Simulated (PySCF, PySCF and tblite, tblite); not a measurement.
# C5H9NS: a path driven as rotation about a bond, and NMR exchange

How fast is rotation about a bond in C5H9NS (`CC(=S)/C=C(/C)N`), and when do the exchanging lines merge?

Computed with tblite 0.8.0 (tight binding) and PySCF 2.14.0 (DFT, with response routines of our own); each step states its level. Atoms count from 0 throughout.

## (1) The starting structure

16 atoms, charge 0, multiplicity 1; geometry from: force field or distance geometry start.

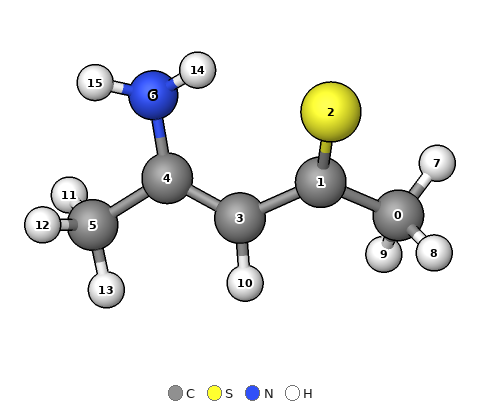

The starting geometry (carbon grey, sulfur yellow, nitrogen blue, hydrogen white), atoms numbered.

## (2) GFN2-xTB relaxation, start minimum

Job settings and geometry (Å):

```
{"job": {"xc": "GFN2-xTB", "basis": "xTB", "kind": "relax"}, "charge": 0, "multiplicity": 1}
C     -2.495500    -0.635800     0.816700
C     -1.529400     0.144100    -0.053600
S     -2.073300     1.514900    -0.838400
C     -0.143900    -0.425600    -0.146800
C      1.010400     0.253000    -0.207100
C      2.315000    -0.499300    -0.286200
N      1.125500     1.633400    -0.215900
H     -2.976600     0.037800     1.547100
H     -3.267100    -1.095400     0.188000
H     -2.000500    -1.427400     1.379000
H     -0.118900    -1.520800    -0.092000
H      2.957900    -0.223600     0.561100
H      2.841000    -0.257200    -1.203700
H      2.184900    -1.585200    -0.253800
H      0.252700     2.114500    -0.466000
H      1.910200     1.981700    -0.739800
```

The run is started by

```sh
$ OMP_NUM_THREADS=1 python ens_run.py task.json out
```

One launch serves the whole session.

Log:

```text
step      E/eV     max force
  0    -582.94136    2.473
  1    -583.03701    1.309
  2    -583.08477    0.581
  3    -583.12315    0.404
  4    -583.14234    0.416
  5    -583.16520    0.534
  6    -583.19120    0.503
  7    -583.21409    0.386
  8    -583.23224    0.354
  9    -583.24863    0.395
 10    -583.26419    0.341
 11    -583.27710    0.281
 12    -583.28700    0.234
 13    -583.29424    0.327
 14    -583.30175    0.279
 15    -583.30951    0.201
 16    -583.31907    0.226
 17    -583.32509    0.196
 18    -583.33455    0.212
 19    -583.34116    0.185
 20    -583.34708    0.176
 21    -583.35237    0.168
 22    -583.35873    0.196
 23    -583.36479    0.168
 24    -583.36943    0.157
 25    -583.37302    0.190
 26    -583.37639    0.171
 27    -583.38001    0.161
 28    -583.38335    0.144
 29    -583.38638    0.163
 30    -583.39007    0.184
 31    -583.39411    0.169
 32    -583.39798    0.168
 33    -583.40163    0.131
 34    -583.40564    0.173
 35    -583.40986    0.202
 36    -583.41295    0.135
 37    -583.41477    0.128
 38    -583.41614    0.142
 39    -583.41728    0.212
 40    -583.41861    0.116
 41    -583.41971    0.039
 42    -583.41999    0.035
 43    -583.42033    0.041
 44    -583.42054    0.036
 45    -583.42068    0.028
 46    -583.42076    0.023
 47    -583.42083    0.021
 48    -583.42092    0.021
 49    -583.42098    0.024
 50    -583.42107    0.025
 51    -583.42118    0.027
 52    -583.42135    0.033
 53    -583.42154    0.033
 54    -583.42169    0.029
 55    -583.42181    0.030
 56    -583.42193    0.027
 57    -583.42206    0.028
 58    -583.42220    0.028
 59    -583.42232    0.033
 60    -583.42242    0.028
 61    -583.42248    0.018
 62    -583.42252    0.016
 63    -583.42256    0.017
 64    -583.42259    0.015
 65    -583.42262    0.012
 66    -583.42264    0.012
 67    -583.42266    0.010
 68    -583.42268    0.011
 69    -583.42270    0.012
 70    -583.42273    0.012
 71    -583.42277    0.013
 72    -583.42281    0.018
 73    -583.42285    0.020
 74    -583.42289    0.017
 75    -583.42293    0.015
 76    -583.42297    0.016
 77    -583.42302    0.015
 78    -583.42309    0.020
 79    -583.42318    0.022
 80    -583.42327    0.018
 81    -583.42336    0.021
 82    -583.42346    0.024
 83    -583.42361    0.027
 84    -583.42381    0.039
 85    -583.42402    0.044
 86    -583.42427    0.053
 87    -583.42441    0.083
 88    -583.42475    0.043
 89    -583.42513    0.034
 90    -583.42581    0.039
 91    -583.42610    0.095
 92    -583.42639    0.038
 93    -583.42666    0.033
 94    -583.42708    0.061
 95    -583.42740    0.050
 96    -583.42794    0.060
 97    -583.42881    0.067
 98    -583.42902    0.078
 99    -583.42951    0.047
100    -583.42972    0.045
101    -583.43008    0.040
102    -583.43032    0.039
103    -583.43072    0.048
104    -583.43099    0.063
105    -583.43118    0.038
106    -583.43135    0.028
107    -583.43149    0.031
108    -583.43158    0.030
109    -583.43167    0.027
110    -583.43174    0.019
111    -583.43179    0.014
112    -583.43182    0.012
113    -583.43185    0.019
114    -583.43188    0.014
115    -583.43192    0.016
116    -583.43195    0.016
117    -583.43199    0.017
118    -583.43202    0.014
119    -583.43205    0.011
120    -583.43208    0.013
121    -583.43211    0.018
122    -583.43215    0.015
123    -583.43218    0.020
124    -583.43220    0.012
125    -583.43223    0.011
126    -583.43225    0.016
127    -583.43229    0.018
128    -583.43232    0.015
129    -583.43234    0.011
130    -583.43236    0.011
131    -583.43238    0.015
132    -583.43240    0.013
133    -583.43241    0.011
134    -583.43242    0.005
135    -583.43243    0.005
136    -583.43243    0.005
137    -583.43243    0.004
138    -583.43244    0.002
```

The energy fell by 0.491 eV, and the atoms moved 0.45 Å (root mean square).

## (3) Relaxed scan, rotation

Job settings and geometry (Å):

```
{"job": {"xc": "GFN2-xTB", "basis": "xTB", "coordinate": [["t", [0, 1, 3, 4], 0.25], ["t", [0, 1, 3, 10], 0.25], ["t", [2, 1, 3, 4], 0.25], ["t", [2, 1, 3, 10], 0.25]], "kind": "drive"}, "charge": 0, "multiplicity": 1}
C     -2.536610    -0.696086     0.681109
C     -1.420273     0.214969     0.268000
S     -1.776523     1.826555     0.046101
C     -0.153713    -0.370983     0.100524
C      1.015830     0.254068    -0.270802
C      2.291380    -0.519768    -0.401880
N      1.083364     1.560648    -0.529679
H     -3.465646    -0.140749     0.780359
H     -2.671660    -1.485168    -0.059126
H     -2.301924    -1.169383     1.634908
H     -0.098954    -1.434563     0.287104
H      3.030887    -0.139517     0.302480
H      2.695768    -0.405503    -1.407142
H      2.134458    -1.575536    -0.205741
H      0.215833     2.098680    -0.439985
H      1.950184     1.991280    -0.797641
```

Log:

```text
point  coordinate     E/eV
  0     14.200     -583.39045
  1     28.600     -583.26938
  2     43.300     -583.08651
  3     58.700     -582.92320
  4     74.200     -582.79995
  5     89.900     -582.74428
  6    105.500     -582.77170
  7    120.700     -582.85197
  8    135.900     -582.95250
  9    150.600     -583.04674
 10    165.300     -583.10101
 11    179.900     -583.11467
```

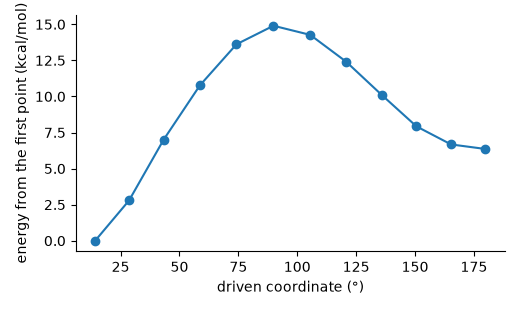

Energy along the scan.

## (4) Nudged elastic band, leg 1

The job, as its differences from that of step 3:

```diff
@@ -1,2 +1,2 @@
-{"job": {"xc": "GFN2-xTB", "basis": "xTB", "coordinate": [["t", [0, 1, 3, 4], 0.25], ["t", [0, 1, 3, 10], 0.25], ["t", [2, 1, 3, 4], 0.25], ["t", [2, 1, 3, 10], 0.25]], "kind": "drive"}, "charge": 0, "multiplicity": 1}
+{"job": {"xc": "GFN2-xTB", "basis": "xTB", "kind": "neb"}, "charge": 0, "multiplicity": 1}
 C     -2.536610    -0.696086     0.681109
```

Log:

```text
image   E - E0 / eV
  0       0.0000
  1       0.1982
  2       0.5640
  3       0.6780
  4       0.4768
  5       0.3542
  6       0.3165
```

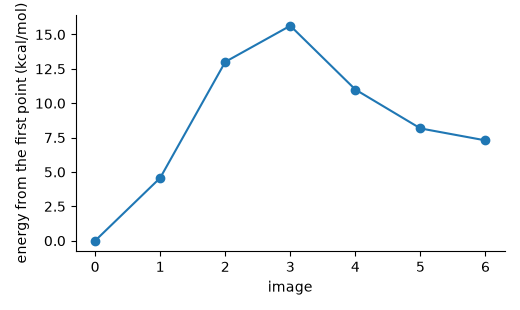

Energy along the band.

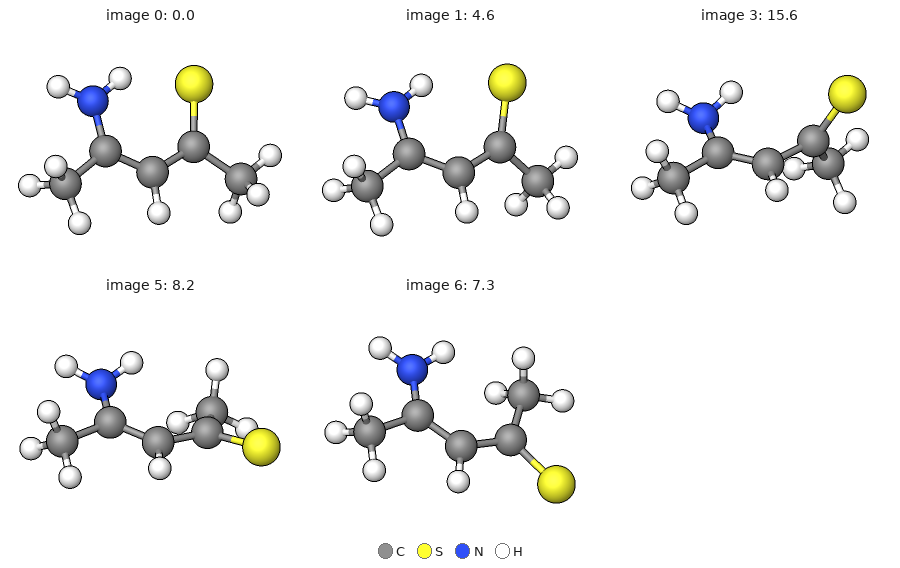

Images along the band, with energies in kcal/mol.

## (5) Saddle search, leg 1

Job settings and geometry (Å):

```
{"job": {"xc": "GFN2-xTB", "basis": "xTB", "kind": "saddle"}, "charge": 0, "multiplicity": 1}
C     -2.192370    -0.231770     0.949438
C     -1.585769    -0.046182    -0.400449
S     -2.422354     0.646222    -1.617962
C     -0.226689    -0.554504    -0.595694
C      0.891903     0.075075    -0.217107
C      2.254137    -0.509847    -0.442690
N      0.884757     1.295819     0.438821
H     -3.115598     0.333539     1.050424
H     -2.418656    -1.292726     1.078202
H     -1.485675     0.044345     1.730540
H     -0.153151    -1.485865    -1.136880
H      2.875321    -0.347338     0.436221
H      2.738247    -0.032840    -1.295458
H      2.189595    -1.575909    -0.637229
H      0.041477     1.839105     0.329735
H      1.724825     1.842877     0.330087
```

Log:

```text
step      E/eV     max force
  0    -582.75442   0.0457
  1    -582.74802   0.0916
  2    -582.75263   0.0445
  3    -582.74957   0.0498
  4    -582.74677   0.0906
  5    -582.74855   0.0267
  6    -582.74743   0.0187
  7    -582.74649   0.0365
  8    -582.74652   0.0108
  9    -582.74586   0.0935
 10    -582.74656   0.0141
 11    -582.74658   0.0020
lowest wavenumbers (cm-1): -113.6 106.0 124.9 126.2 133.4 292.1
```

Point group C1; 1 imaginary mode, 114i cm⁻¹, carried by N6, C0, S2. Steps downhill from it reached both ends.

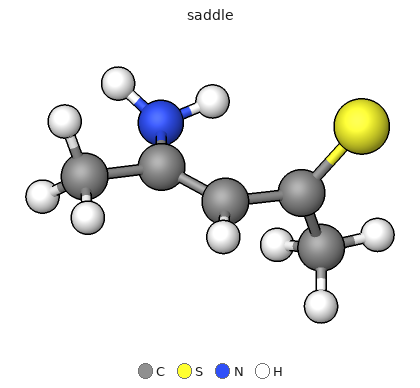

The saddle point.

## (6) Shieldings, start: PBE0/pcSseg-1

Job settings and geometry (Å):

```
{"job": {"kind": "nmr", "xc": "PBE0", "basis": "pcSseg-1", "pop": false}, "charge": 0, "multiplicity": 1}
C     -2.536610    -0.696086     0.681109
C     -1.420273     0.214969     0.268000
S     -1.776523     1.826555     0.046101
C     -0.153713    -0.370983     0.100524
C      1.015830     0.254068    -0.270802
C      2.291380    -0.519768    -0.401880
N      1.083364     1.560648    -0.529679
H     -3.465646    -0.140749     0.780359
H     -2.671660    -1.485168    -0.059126
H     -2.301924    -1.169383     1.634908
H     -0.098954    -1.434563     0.287104
H      3.030887    -0.139517     0.302480
H      2.695768    -0.405503    -1.407142
H      2.134458    -1.575536    -0.205741
H      0.215833     2.098680    -0.439985
H      1.950184     1.991280    -0.797641
```

Log:

```text
coarse grid: 13696 points
cycle   1  E = -648.3004646521  dE =  9.443e-01  |g| = 4.437e-01  |ddm| = 3.729e+00
cycle   2  E = -648.2722763638  dE =  2.819e-02  |g| = 5.556e-01  |ddm| = 1.289e+00
cycle   3  E = -648.3562206166  dE = -8.394e-02  |g| = 1.441e-01  |ddm| = 8.185e-01
cycle   4  E = -648.3616895719  dE = -5.469e-03  |g| = 3.335e-02  |ddm| = 2.043e-01
cycle   5  E = -648.3619952284  dE = -3.057e-04  |g| = 1.097e-02  |ddm| = 6.515e-02
cycle   6  E = -648.3620277909  dE = -3.256e-05  |g| = 3.420e-03  |ddm| = 1.676e-02
cycle   7  E = -648.3620301105  dE = -2.320e-06  |g| = 1.659e-03  |ddm| = 4.531e-03
final grid: 127128 points
cycle   8  E = -648.4029283063  dE = -2.799e-05  |g| = 1.109e-02  |ddm| = 3.851e-02
cycle   9  E = -648.4028714079  dE =  5.690e-05  |g| = 1.791e-02  |ddm| = 3.053e-02
cycle  10  E = -648.4029593658  dE = -8.796e-05  |g| = 1.834e-03  |ddm| = 2.279e-02
cycle  11  E = -648.4029603480  dE = -9.821e-07  |g| = 2.727e-04  |ddm| = 2.587e-03
cycle  12  E = -648.4029603574  dE = -9.383e-09  |g| = 1.890e-04  |ddm| = 3.664e-04
cycle  13  E = -648.4029603652  dE = -7.838e-09  |g| = 5.454e-05  |ddm| = 2.493e-04
cycle  14  E = -648.4029603661  dE = -9.036e-10  |g| = 1.714e-05  |ddm| = 1.048e-04
converged SCF energy = -648.4029603661

GIAO shielding tensors (ppm)
atom      isotropic    diamagn.    paramagn.     s11        s22        s33       span
  0 C      144.816     246.591    -101.774    111.591    137.024    185.834     74.243
  1 C      -41.670     257.592    -299.262   -187.331    -88.541    150.863    338.195
  2 S      -12.989    1058.785   -1071.774   -599.088    -65.113    625.233   1224.321
  3 C       74.846     256.208    -181.362    -25.503    105.362    144.678    170.181
  4 C       23.455     253.115    -229.660    -64.564     -7.502    142.431    206.995
  5 C      161.785     247.476     -85.690    138.030    155.718    191.609     53.578
  6 N      146.369     322.754    -176.385     16.700    202.412    219.995    203.295
  7 H       29.028      29.111      -0.082     24.851     29.630     32.605      7.754
  8 H       28.769      28.763       0.006     24.949     28.166     33.191      8.242
  9 H       28.770      28.768       0.002     24.951     28.167     33.192      8.240
 10 H       25.478      35.284      -9.806     22.236     23.275     30.923      8.687
 11 H       29.485      28.238       1.247     25.817     27.618     35.020      9.203
 12 H       29.558      28.275       1.282     25.784     27.836     35.054      9.270
 13 H       29.998      29.836       0.161     25.467     29.235     35.291      9.824
 14 H       17.534      31.320     -13.786      5.582     13.383     33.638     28.056
 15 H       27.069      31.671      -4.601     22.271     25.229     33.709     11.438
```

Wall time 14 s (1 thread of AMD EPYC 9R14, shared host); peak memory 0.78 GiB.

In short: HOMO -5.91 eV, LUMO -1.54 eV; dipole 4.62 D.

(Part 1 of 2 ends here.)
